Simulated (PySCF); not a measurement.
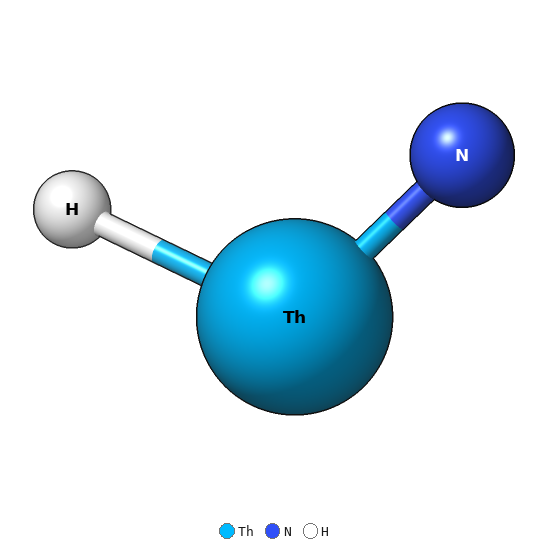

The species is neutral and a spin singlet. Computed geometry: PBE0/RSC97/def2-TZVP with core potentials optimisation. Properties computed with RKS-based PBE0, Th Stuttgart RSC 1997 with ECP60, N def2-TZVP, H def2-TZVP; scalar-relativistic core potentials; density fitting (PySCF 2.14.0).

Estimate the HOMO energy (Kohn–Sham orbital).

−5.60 eV.

Estimate the LUMO energy (Kohn–Sham orbital).

−2.34 eV.

Give the dipole moment at this level.

7.12 D.

What is the mean static polarisability?

67.0 bohr³.

The search tried a few shapes and spins; others may lie lower.

Cost: the PySCF run behind this (3 atoms in its input) took 32 s on 4 threads (processor not recorded).
